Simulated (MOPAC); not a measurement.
**CH$_{5}$GaS: frequency calculation (part 1 of 2)**

CH$_{5}$GaS, computed with AM1, closed shell (MOPAC 23.2.5).

The geometry was optimised with AM1.

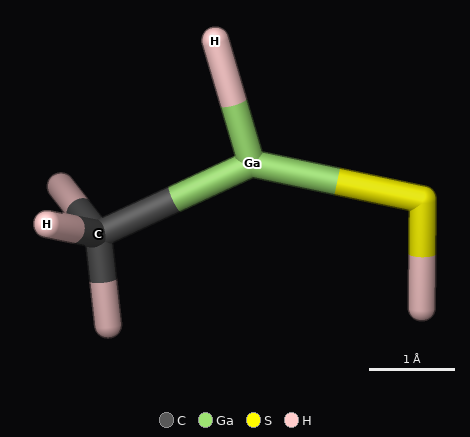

*The structure as given in the input (stick view, seen at a tilt). Sticks mark near contacts.*

### Input (ch5gas.mop)
```
AM1 SINGLET FORCE THERMO(200,600,200) THREADS=1 AUX(PRECISION=6)
CH5GaS, AM1

C     -0.824402 +1     0.817584 +1    -0.639374 +1
Ga     0.823482 +1    -0.102978 +1     0.116624 +1
S      1.401302 +1    -1.699937 +1     1.309416 +1
H     -0.784099 +1     1.879388 +1    -0.325354 +1
H     -1.741039 +1     0.327842 +1    -0.266642 +1
H     -0.744946 +1     0.729274 +1    -1.741974 +1
H      1.956132 +1     0.781564 +1    -0.503886 +1
H      0.220372 +1    -2.206222 +1     1.646240 +1
```

Launch command:
```bash
mopac ch5gas.mop
```

### Output
```
MOPAC v23.2.5
AM1 CALCULATION RESULTS

 *  AM1        - The AM1 Hamiltonian to be used
 *  SINGLET    - SPIN STATE DEFINED AS A SINGLET
 *  FORCE      - FORCE CALCULATION SPECIFIED
 *  THREADS=1  - MULTI-THREADING NOT USED
 *  AUX        - OUTPUT AUXILIARY INFORMATION
 *  THERMO     - THERMODYNAMIC QUANTITIES TO BE CALCULATED
AM1 SINGLET FORCE THERMO(200,600,200) THREADS=1 AUX(PRECISION=6)
 CH5GaS, AM1

   ATOM   CHEMICAL          X               Y               Z
  NUMBER   SYMBOL      (ANGSTROMS)     (ANGSTROMS)     (ANGSTROMS)

     1       C         -0.82440200  *   0.81758400  *  -0.63937400  *
     2      Ga          0.82348200  *  -0.10297800  *   0.11662400  *
     3       S          1.40130200  *  -1.69993700  *   1.30941600  *
     4       H         -0.78409900  *   1.87938800  *  -0.32535400  *
     5       H         -1.74103900  *   0.32784200  *  -0.26664200  *
     6       H         -0.74494600  *   0.72927400  *  -1.74197400  *
     7       H          1.95613200  *   0.78156400  *  -0.50388600  *
     8       H          0.22037200  *  -2.20622200  *   1.64624000  *

          CARTESIAN COORDINATES

    NO.       ATOM           X           Y           Z

     1         C         -0.8244      0.8176     -0.6394
     2        Ga          0.8235     -0.1030      0.1166
     3         S          1.4013     -1.6999      1.3094
     4         H         -0.7841      1.8794     -0.3254
     5         H         -1.7410      0.3278     -0.2666
     6         H         -0.7449      0.7293     -1.7420
     7         H          1.9561      0.7816     -0.5039
     8         H          0.2204     -2.2062      1.6462

           Empirical Formula: C H5 Ga S  =     8 atoms

      MOLECULAR POINT GROUP   :   Cs

 SINGLET STATE CALCULATION

      RHF CALCULATION, NO. OF DOUBLY OCCUPIED LEVELS = 9

          HEAT OF FORMATION =      10.046614 KCALS/MOLE

          CARTESIAN COORDINATE DERIVATIVES

   NUMBER  ATOM         X            Y            Z

     1       C      0.011328     0.007614     0.009727
     2      Ga      0.003054    -0.003996    -0.009038
     3       S      0.004319     0.001118    -0.009489
     4       H     -0.001038     0.007299    -0.016216
     5       H     -0.013467     0.009366     0.018541
     6       H     -0.003937    -0.019854    -0.015551
     7       H      0.000993     0.002329     0.026005
     8       H     -0.001252    -0.003876    -0.003979

 DIPOLE           X         Y         Z       TOTAL
 POINT-CHG.    -0.852    -0.578     0.005     1.030
 HYBRID        -0.937     0.734    -0.013     1.190
 SUM           -1.789     0.156    -0.008     1.795

          GRADIENT NORM =   0.05286

          MOLECULAR WEIGHT =  118.85

          ROTATIONAL CONSTANTS IN CM(-1)

          A =    0.81719498   B =    0.09367809   C =    0.08547515

           PRINCIPAL MOMENTS OF INERTIA IN UNITS OF 10**(-40)*GRAM-CM**2

          A =       34.2547   B =      298.8186   C =      327.4958

          ORIENTATION OF MOLECULE IN FORCE CALCULATION

    NO.       ATOM         X         Y         Z

     1          C      -2.2196   -0.3523   -0.0002
     2         Ga      -0.1863   -0.3523   -0.0002
     3          S       1.4485    0.9262   -0.0002
     4          H      -2.5509   -0.9438   -0.8766
     5          H      -2.6022    0.6821   -0.0518
     6          H      -2.5252   -0.8441    0.9457
     7          H       0.1005   -1.8909    0.0284
     8          H       0.8458    2.1097   -0.0241

    FIRST DERIVATIVES WILL BE USED IN THE CALCULATION OF SECOND DERIVATIVES

          ESTIMATED TIME TO COMPLETE CALCULATION =        0.00 SECONDS

    FOR POINT-GROUP Cs   THERE ARE   2 UNIQUE SYMMETRY FUNCTIONS.

 STEP:   1 TIME =     0.00 SECS, INTEGRAL =      0.00 TIME LEFT: 172800.00
 STEP:   2 TIME =     0.01 SECS, INTEGRAL =      0.01 TIME LEFT: 172799.99
 STEP:   3 TIME =     0.00 SECS, INTEGRAL =      0.01 TIME LEFT: 172799.99
 STEP:   4 TIME =     0.00 SECS, INTEGRAL =      0.01 TIME LEFT: 172799.99
 STEP:   5 TIME =     0.01 SECS, INTEGRAL =      0.02 TIME LEFT: 172799.98
 STEP:   6 TIME =     0.00 SECS, INTEGRAL =      0.02 TIME LEFT: 172799.98
 STEP:   7 TIME =     0.00 SECS, INTEGRAL =      0.02 TIME LEFT: 172799.98
 STEP:   8 TIME =     0.01 SECS, INTEGRAL =      0.02 TIME LEFT: 172799.98
 STEP:   9 TIME =     0.00 SECS, INTEGRAL =      0.02 TIME LEFT: 172799.98
 STEP:  10 TIME =     0.00 SECS, INTEGRAL =      0.02 TIME LEFT: 172799.98
 STEP:  11 TIME =     0.01 SECS, INTEGRAL =      0.03 TIME LEFT: 172799.97
 STEP:  12 TIME =     0.00 SECS, INTEGRAL =      0.03 TIME LEFT: 172799.97
 STEP:  13 TIME =     0.00 SECS, INTEGRAL =      0.03 TIME LEFT: 172799.97
 STEP:  14 TIME =     0.01 SECS, INTEGRAL =      0.04 TIME LEFT: 172799.96
 STEP:  15 TIME =     0.00 SECS, INTEGRAL =      0.04 TIME LEFT: 172799.96
 STEP:  16                       INTEGRAL =      0.04 TIME LEFT: 172799.96
 STEP:  17                       INTEGRAL =      0.04 TIME LEFT: 172799.96
 STEP:  18                       INTEGRAL =      0.04 TIME LEFT: 172799.96
 STEP:  19 TIME =     0.00 SECS, INTEGRAL =      0.04 TIME LEFT: 172799.96
 STEP:  20 TIME =     0.00 SECS, INTEGRAL =      0.04 TIME LEFT: 172799.96
 STEP:  21 TIME =     0.01 SECS, INTEGRAL =      0.05 TIME LEFT: 172799.95
 STEP:  22 TIME =     0.00 SECS, INTEGRAL =      0.05 TIME LEFT: 172799.95
 STEP:  23 TIME =     0.00 SECS, INTEGRAL =      0.05 TIME LEFT: 172799.95
 STEP:  24 TIME =     0.01 SECS, INTEGRAL =      0.05 TIME LEFT: 172799.95

(To convert to Hartree/Bohr^2, multiply by (10^(-21) x N x a0^2)/(4.184 x 627.51) =  0.0642)

           FORCE MATRIX IN MILLIDYNES/ANGSTROM

                  C  1      Ga  2       S  3       H  4       H  5       H  6
 ------------------------------------------------------------------------------
     C    1  11.043757
    Ga    2   0.576928   2.816932
     S    3   0.274203   0.988624   2.831311
     H    4   4.758122   0.242463   0.043784   5.435864
     H    5   4.896299   0.230596   0.033307   0.564607   5.540768
     H    6   4.725934   0.244398   0.046062   0.584910   0.564999   5.435864
     H    7   0.161414   1.425196   0.108603   0.029284   0.043660   0.028610
     H    8   0.100144   0.165529   2.325101   0.022059   0.011622   0.022920

                  H  7       H  8
 ------------------------------
     H    7   1.509018
     H    8   0.079457   2.345011

          HEAT OF FORMATION =      10.046614 KCALS/MOLE

          ZERO POINT ENERGY      28.665 KCAL/MOL

         NOTE: SYSTEM IS NOT A GROUND STATE, THEREFORE ZERO POINT
         ENERGY IS NOT MEANINGFULL. ZERO POINT ENERGY PRINTED
         DOES NOT INCLUDE THE  2 IMAGINARY FREQUENCIES

           NORMAL COORDINATE ANALYSIS (Total motion = 1 Angstrom)

   Root No.       1         2         3         4         5         6         7         8

                 1 A"      1 A'      2 A"      3 A"      2 A'      3 A'      4 A'      4 A"

                -387.6    -160.4     145.3     233.7     296.8     349.4     406.4     567.9

           1   -0.0001    0.0078   -0.0000    0.0001   -0.0984    0.1156    0.0784    0.0001
           2    0.0001   -0.0961   -0.0001   -0.0007   -0.0301    0.0438   -0.0120   -0.0003
           3    0.0273   -0.0002    0.0191   -0.0513    0.0002   -0.0005    0.0003   -0.0248
           4   -0.0000   -0.0213    0.0000   -0.0000   -0.0630   -0.0216   -0.0238    0.0000
           5   -0.0000    0.0413   -0.0001    0.0001   -0.0570   -0.0119   -0.0006   -0.0000
           6   -0.0138   -0.0000   -0.0194    0.0118    0.0001    0.0001   -0.0001    0.0005
           7    0.0000    0.0375   -0.0001   -0.0000    0.1806    0.0028    0.0006   -0.0000
           8   -0.0001   -0.0391    0.0002    0.0001    0.1341    0.0148   -0.0028   -0.0000
           9    0.0156    0.0001    0.0259   -0.0028   -0.0002    0.0000    0.0000   -0.0160
          10    0.0296    0.1181   -0.1387   -0.3027   -0.1361    0.2116   -0.0300   -0.1135
          11   -0.2502   -0.1757    0.0093   -0.0281   -0.0065   -0.0294    0.0499   -0.0025
          12    0.1702    0.0083    0.0650    0.0829    0.0001    0.0018   -0.0007    0.0198
          13    0.0003   -0.1569   -0.0003   -0.0003   -0.0560   -0.0554    0.2380    0.0001
          14   -0.0013   -0.1605    0.0001   -0.0005   -0.0133   -0.0225    0.0529   -0.0001
          15   -0.2218   -0.0009    0.0716    0.0128    0.0003   -0.0008    0.0003    0.0044
          16   -0.0300    0.1154    0.1388    0.3027   -0.1367    0.2113   -0.0299    0.1135
          17    0.2519   -0.1754   -0.0093    0.0279   -0.0069   -0.0290    0.0498    0.0024
          18    0.1673   -0.0082    0.0655    0.0837   -0.0007   -0.0013    0.0001    0.0202
          19   -0.0000   -0.0032   -0.0006    0.0006   -0.0369   -0.2097    0.4328   -0.0007
          20   -0.0002    0.0437    0.0019   -0.0013   -0.0542   -0.0393    0.0852    0.0015
          21   -0.0476    0.0014    0.3225   -0.2399   -0.0004    0.0002    0.0002    0.2777
          22    0.0001    0.1126    0.0005    0.0001    0.1535   -0.1276    0.0850   -0.0007
          23    0.0003   -0.0016   -0.0012   -0.0001    0.1134   -0.0485    0.0373    0.0027
          24    0.0661   -0.0009   -0.2342   -0.0509    0.0007   -0.0003    0.0001    0.4460

   Root No.       9        10        11        12        13        14        15        16

                 5 A'      6 A'      7 A'      8 A'      5 A"      9 A'     10 A'      6 A"

                 582.6     624.1    1186.7    1305.5    1343.0    1600.9    2013.0    3102.0

           1    0.0117   -0.0352   -0.0699   -0.0036    0.0001   -0.0017   -0.0009    0.0001
           2    0.0191    0.0576   -0.0010   -0.0487   -0.0001   -0.0029   -0.0002   -0.0003
           3   -0.0000   -0.0010   -0.0005    0.0001   -0.0540    0.0005   -0.0005   -0.0576
           4    0.0023    0.0030   -0.0005   -0.0010   -0.0000    0.0027   -0.0001   -0.0000
           5   -0.0104   -0.0086   -0.0005    0.0008    0.0000   -0.0125   -0.0004    0.0000
           6    0.0001    0.0001    0.0002   -0.0000    0.0011   -0.0001    0.0002   -0.0002
           7   -0.0266   -0.0008    0.0004    0.0009    0.0001    0.0009    0.0136    0.0000
           8    0.0076    0.0005    0.0013   -0.0011   -0.0001   -0.0001   -0.0263   -0.0000
           9   -0.0001    0.0001   -0.0002    0.0001   -0.0011    0.0002    0.0000   -0.0000
          10    0.0693    0.1318    0.2649    0.0987    0.0977   -0.0094    0.0013    0.1343
          11   -0.0144   -0.0499   -0.0590    0.3120   -0.1967    0.0034   -0.0007    0.2387
          12   -0.0011    0.0020   -0.0612   -0.2371    0.0618   -0.0013   -0.0009    0.3630
          13   -0.0585   -0.2955    0.3350   -0.1190   -0.0009    0.0071    0.0024   -0.0001
          14   -0.0097   -0.0464    0.1270   -0.0661    0.0029    0.0002    0.0007    0.0004
          15   -0.0001   -0.0013   -0.0009    0.0004    0.4746    0.0016   -0.0013   -0.0300
          16    0.0691    0.1316    0.2641    0.0976   -0.0985   -0.0089    0.0008   -0.1359
          17   -0.0143   -0.0494   -0.0571    0.3149    0.1973    0.0022    0.0004   -0.2347
          18    0.0016   -0.0018    0.0627    0.2340    0.0588    0.0017    0.0004    0.3654
          19   -0.0971    0.3009    0.0013    0.0020   -0.0001   -0.1713    0.0008   -0.0001
          20   -0.0119    0.0535    0.0008   -0.0004   -0.0001    0.9181    0.0129    0.0000
          21   -0.0002    0.0011    0.0012    0.0000    0.0083   -0.0070    0.0012    0.0018
          22    0.5660   -0.0324   -0.0101    0.0017    0.0001   -0.0101   -0.4207    0.0001
          23    0.3005   -0.0161   -0.0066   -0.0009   -0.0000   -0.0197    0.8523   -0.0000
          24   -0.0009   -0.0002   -0.0011    0.0000   -0.0045    0.0015   -0.0067   -0.0004

   Root No.      17        18

                11 A'     12 A'

                3112.1    3181.8

           1    0.0006    0.0200
           2   -0.0512   -0.0041
           3    0.0001   -0.0008
           4   -0.0001    0.0003
           5   -0.0002    0.0001
           6   -0.0000    0.0005
           7   -0.0000    0.0000
           8    0.0001   -0.0001
           9    0.0002   -0.0007
          10    0.0752   -0.0731
          11    0.1126   -0.1553
          12    0.2236   -0.2505
          13   -0.1487   -0.1114
          14    0.3970    0.3488
          15   -0.0027   -0.0053
          16    0.0761   -0.0751
          17    0.1101   -0.1489
          18   -0.2254    0.2512
          19   -0.0001   -0.0005
          20    0.0005   -0.0003
          21   -0.0002    0.0036
          22   -0.0003    0.0004
          23    0.0001    0.0000
          24    0.0003   -0.0033

           MASS-WEIGHTED COORDINATE ANALYSIS (NORMAL COORDINATES)

   Root No.       1         2         3         4         5         6         7         8

                 1 A"      1 A'      2 A"      3 A"      2 A'      3 A'      4 A'      4 A"

                -387.6    -160.4     145.3     233.7     296.8     349.4     406.4     567.9

           1   -0.0004    0.0378   -0.0001    0.0008   -0.2232    0.6387    0.4369    0.0006
           2    0.0010   -0.4656   -0.0010   -0.0046   -0.0683    0.2421   -0.0667   -0.0017
           3    0.1813   -0.0010    0.1289   -0.3234    0.0004   -0.0026    0.0015   -0.1520
           4   -0.0002   -0.2483    0.0006   -0.0001   -0.3444   -0.2881   -0.3198    0.0002
           5   -0.0001    0.4825   -0.0013    0.0013   -0.3112   -0.1584   -0.0083   -0.0000
           6   -0.2209   -0.0000   -0.3146    0.1785    0.0003    0.0009   -0.0009    0.0076
           7    0.0005    0.2968   -0.0007   -0.0005    0.6693    0.0254    0.0051   -0.0002
           8   -0.0006   -0.3097    0.0022    0.0015    0.4970    0.1333   -0.0256   -0.0002
           9    0.1691    0.0007    0.2847   -0.0293   -0.0007    0.0004    0.0004   -0.1597
          10    0.0570    0.1657   -0.2706   -0.5524   -0.0894    0.3387   -0.0485   -0.2013
          11   -0.4812   -0.2465    0.0181   -0.0513   -0.0043   -0.0471    0.0805   -0.0044
          12    0.3272    0.0117    0.1267    0.1514    0.0000    0.0028   -0.0012    0.0351
          13    0.0005   -0.2202   -0.0006   -0.0005   -0.0368   -0.0886    0.3841    0.0001
          14   -0.0025   -0.2253    0.0001   -0.0009   -0.0088   -0.0360    0.0854   -0.0002
          15   -0.4265   -0.0012    0.1397    0.0233    0.0002   -0.0012    0.0005    0.0077
          16   -0.0576    0.1620    0.2707    0.5525   -0.0898    0.3382   -0.0483    0.2012
          17    0.4844   -0.2461   -0.0180    0.0509   -0.0045   -0.0464    0.0803    0.0043
          18    0.3217   -0.0115    0.1278    0.1528   -0.0004   -0.0022    0.0002    0.0358
          19   -0.0000   -0.0045   -0.0011    0.0012   -0.0243   -0.3355    0.6985   -0.0012
          20   -0.0005    0.0613    0.0036   -0.0023   -0.0356   -0.0630    0.1375    0.0027
          21   -0.0915    0.0019    0.6291   -0.4378   -0.0003    0.0004    0.0003    0.4923
          22    0.0002    0.1580    0.0009    0.0001    0.1008   -0.2043    0.1372   -0.0013
          23    0.0006   -0.0022   -0.0024   -0.0003    0.0745   -0.0777    0.0602    0.0047
          24    0.1270   -0.0012   -0.4567   -0.0929    0.0004   -0.0005    0.0001    0.7908

   Root No.       9        10        11        12        13        14        15        16

                 5 A'      6 A'      7 A'      8 A'      5 A"      9 A'     10 A'      6 A"

                 582.6     624.1    1186.7    1305.5    1343.0    1600.9    2013.0    3102.0
```

Cost: the MOPAC run behind this (8 atoms in its input) took 0.08 s of wall time on one thread of Arm Neoverse V1. The host was shared, so the time is rough.
